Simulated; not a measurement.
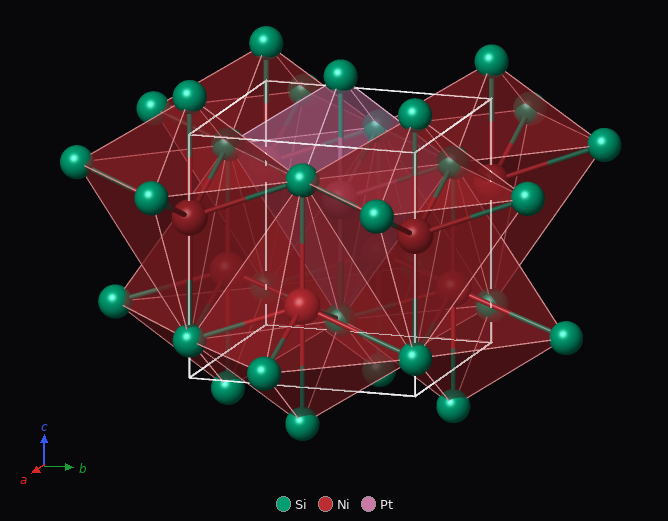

This polyhedral model is shown slightly off an axis. One conventional unit cell is framed, with atoms on its boundary repeated. A few atoms beyond the faces are included.

Si₄Ni₃Pt, space group P4mm (No. 99), a = 4.576 Å, b = 4.576 Å, c = 4.819 Å, α = 90.00°, β = 90.00°, γ = 90.00°. The cell started as a structure type filled with these elements by a generator (whether the compound takes this form wasn't checked). Earlier steps of the study, as a rule a relaxation of our own, may have changed the cell and positions, so they can lie some per cent off the listed ones. It was run through an electronic-structure code as a DFT input.

This one geometry was computed with an electronic-structure code (DFT, plane waves, PAW) at three levels of theory: r2SCAN, PBE and PBEsol.

### Which level gives the highest pressure at this volume, and what does that say about its equilibrium volume?

Highest: PBE (0.0 GPa), which points to the largest equilibrium volume. Lowest, with the smallest volume: PBEsol (-6.1 GPa). Levels within 0.5 GPa of each other can't be told apart.

### How does the band gap change with the level of theory?

All levels give a metal.

### Collect the results in a table.

| level | cutoff (eV) | k-mesh of the run's cell | gap (eV) | pressure (GPa) |
| --- | --- | --- | --- | --- |
| r2SCAN | 500 | 8×8×8 | metal | -5.1 |
| PBE | 420 | 8×8×8 | metal | 0.0 |
| PBEsol | 420 | 8×8×8 | metal | -6.1 |

Gaps are taken on the k-mesh, the band path or extra points of each run.

Wall times with 8 atoms in the input: PBE single point, 1.8 min; PBEsol single point, 2 min; r2SCAN single point, 2.7 min. They ran on 4 threads of Intel Xeon at 2.5 GHz (Skylake/Cascade Lake). Launch command: `dft run input.yaml --threads 4 --pin off --max-ram 8192MiB --backend cpu --events-out ev --progress --plain --runs-dir out`. This isn't a like-for-like benchmark. The hosts were shared with other jobs. The program was a development build.
